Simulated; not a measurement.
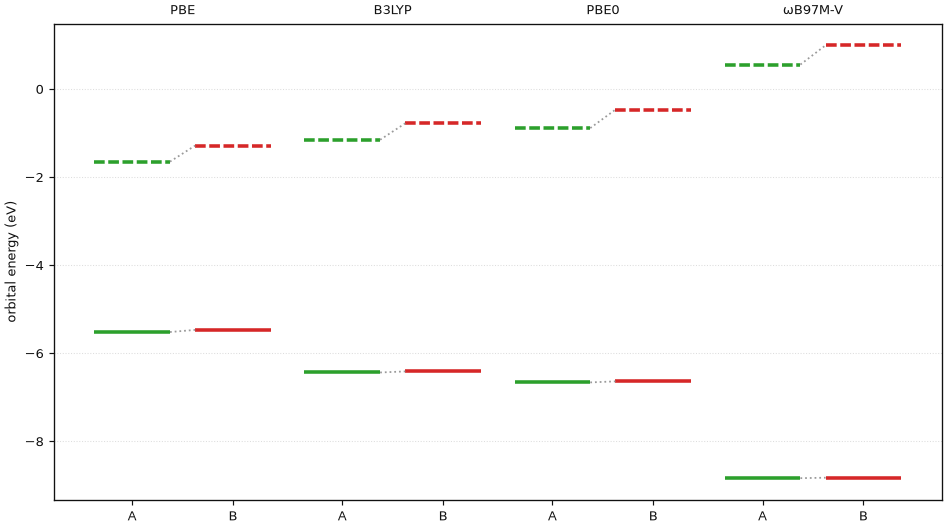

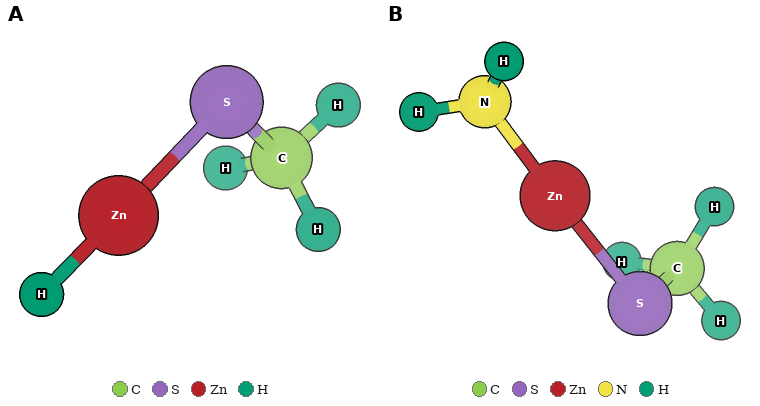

One change: A, CH₄SZn (SMILES C[S][ZnH]), becomes B, CH₅NSZn (SMILES C[S][Zn][NH2]). H on Zn is replaced by NH₂. HOMO (solid) and LUMO (dashed) computed in def2-TZVPP at PBE0-D4/def2-TZVP geometries, both minima by their frequencies, gas phase. Empty levels above zero depend strongly on the basis.

What does the change do to HOMO and LUMO?

Answer. PBE: the HOMO rises by 0.05 eV, the LUMO rises by 0.37 eV, and the separation goes from 3.87 to 4.19 eV. B3LYP: the HOMO rises by 0.02 eV, the LUMO rises by 0.37 eV, and the separation goes from 5.28 to 5.64 eV. PBE0: the HOMO rises by 0.02 eV, the LUMO rises by 0.42 eV, and the separation goes from 5.78 to 6.17 eV. ωB97M-V: the HOMO hardly moves, the LUMO rises by 0.44 eV, and the separation goes from 9.39 to 9.82 eV.

Do the functionals agree on the effect?

Answer. They agree on the direction for both levels; the HOMO shift lies between 0.01 and 0.05 eV and the LUMO shift between 0.37 and 0.44 eV, while the separations themselves differ by up to 5.6 eV between functionals.

Caveats: one conformer of each flexible molecule.
